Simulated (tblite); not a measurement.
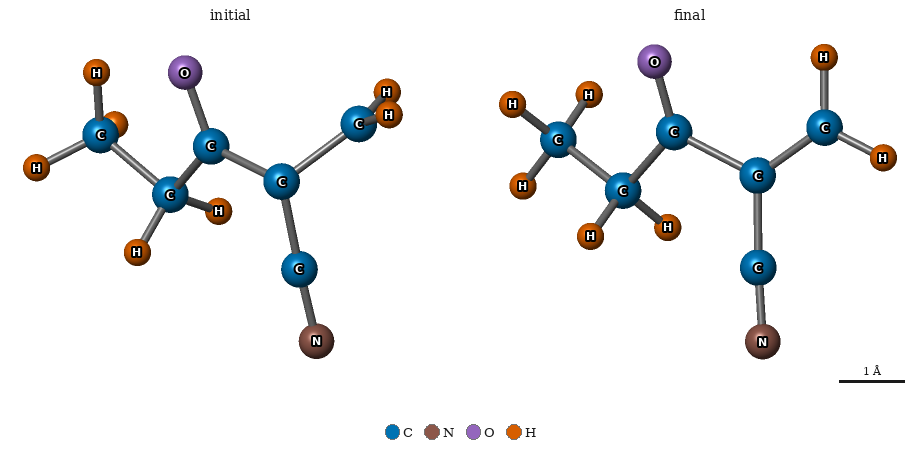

The structure of C$_{6}$H$_{7}$NO (charge +1, multiplicity 2) before (left) and after (right) a relaxation, at one scale.

The picture is a ball-and-stick view, seen at a tilt.

The calculation used GFN2-xTB geometry optimisation, gas phase (tblite 0.8.0). 

### What changed between the two?

The largest move after the best rigid fit is that of an H atom, 1.08 Å. Largest moves by element: H 1.08 Å, C 0.50 Å, N 0.38 Å, O 0.23 Å. Among the contacts that change: C–C 1.483 → 1.329 Å, C–C 1.477 → 1.530 Å, C–O 1.225 → 1.179 Å, C–N 1.179 → 1.142 Å. Among the angles between lasting bonds that change: C–C–C 124.0° → 112.0°, O–C–C 117.5° → 126.5°, C–C–C 114.6° → 123.3°. Among other motions, groups turn about C–C by about 60°. After 113 geometry steps the energy has fallen by 240.0 kJ/mol. The run took 0.72 s on 1 thread of Arm Neoverse V1, with other jobs on the host.
